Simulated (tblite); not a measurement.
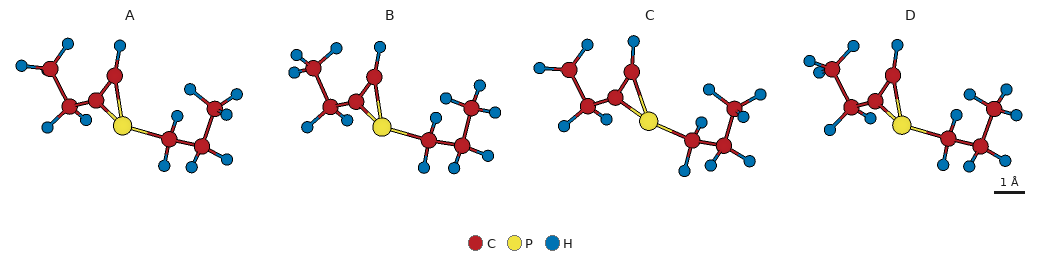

4 geometries from one relaxation of C7H13P, in shuffled order. Style: ball-and-stick. Shown at a tilt.

Level of theory: GFN2-xTB geometry optimisation, gas phase in tblite 0.8.0. 

### Order the frames from highest to lowest energy.

C, A, D, B. They are steps 0, 18, 42, 114, at +0.838 eV, +0.131 eV, +0.029 eV relative to the last. Over 114 geometry steps the energy falls by 0.838 eV. An H atom moves most after the best rigid fit: 0.85 Å. By element the largest moves are H 0.85 Å, P 0.33 Å, C 0.21 Å. Among the contacts that change: C–P 1.839 → 1.889 Å, C–H 1.138 → 1.093 Å, C–C 1.516 → 1.472 Å, C–C 1.494 → 1.527 Å. Bond angles that change, for instance: C–P–C 120.1° → 101.7°, C–P–C 112.0° → 100.7°, H–C–H 113.2° → 108.4°. Among other motions, torsion angles change about C–C by about 40°, C–C by about 30°.
